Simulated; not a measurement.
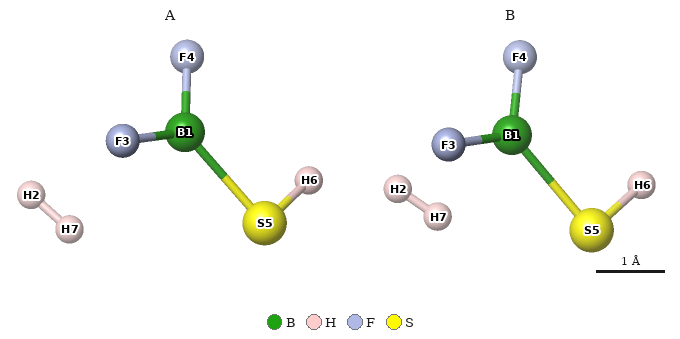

Two geometries of BH3SF2, drawn at one scale. One is the start of a relaxation, the other its converged end. A ball-and-stick model, seen from a free direction.

All numbers below come from RKS PBE0/def2-SVP. Settings: no spin polarisation; force threshold 0.03 eV/Å; at most 50 steps.

Q: Which of the two is the end point?

A: Structure A is the relaxed one. The run was meant to prepare an end point of a later path (reaction) calculation, from a guessed geometry; whether the relaxed structure still is that end point isn't judged here. The largest move after the best rigid fit is that of H2, 0.55 Å. By element the largest moves are H 0.55 Å, S 0.28 Å, F 0.27 Å, B 0.24 Å. Among the contacts that change: B1–S5 1.857 → 1.804 Å, H2–H7 0.719 → 0.761 Å. After 6 geometry steps the energy has fallen by 0.187 eV. The largest force component goes from 1.8 to 0.018 eV/Å.

Limits of the set-up: the start holds two separate molecules, 2.3 Å apart at their closest, whose relative position is a soft coordinate and is computed without a dispersion correction.

Time and hardware: the PBE0/def2-SVP relaxation behind this (7 atoms in its input) took 17 s of wall time on one thread of Arm Neoverse V2, with a peak memory of 0.16 GiB. The host was shared with other jobs. The program was a development build.
